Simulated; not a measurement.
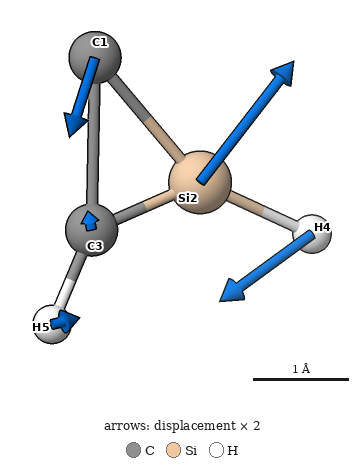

A relaxation of C2H2Si. The starting structure is drawn; blue arrows show the displacements, magnified 2 times. The two geometries are superimposed by the best rigid fit.

The picture is a ball-and-stick view, seen at a tilt.

Theory: RKS PBE-D4/def2-SVP.

Input
```yaml
crystal:
  periodic: [false, false, false]
  atoms:
    - {symbol: C, position_ang: [1.172018, 0.734780, 0.914823]}
    - {symbol: Si, position_ang: [0.116353, -0.600811, 0.272685]}
    - {symbol: C, position_ang: [-0.163769, 0.571088, -0.309703]}
    - {symbol: H, position_ang: [-0.377669, -1.927459, 0.161567]}
    - {symbol: H, position_ang: [-0.863769, 0.908660, -1.065662]}
basis:
  gaussian: {orbitals: def2-SVP}
hamiltonian: {xc: pbe, dispersion: d4}
relax: {f_tol: 0.03, max_steps: 250}
```

Launched with:
```bash
dft run in.yaml --threads 2 --pin off --events-out ev --progress --plain --max-ram 4352MiB
```

### Describe the change and its energy.

Over 15 geometry steps the energy falls by 7.422 eV. Largest force component: 27 eV/Å at the start, 0.019 eV/Å at the end. Si2 moves most after the best rigid fit: 0.83 Å. By element the largest moves are Si 0.83 Å, H 0.64 Å, C 0.45 Å. Some distances before and after: Si2–C3 1.338 → 2.074 Å, C1–C3 1.820 → 1.293 Å, Si2–H4 1.420 → 1.571 Å, C1–Si2 1.819 → 1.936 Å. Among the angles between lasting bonds that change: C3–Si2–H4 135.3° → 69.2°, C1–Si2–H4 156.2° → 106.6°, Si2–C1–C3 43.2° → 77.1°. Cost: 9 s on 2 threads of Arm Neoverse V2, with other jobs on the host.
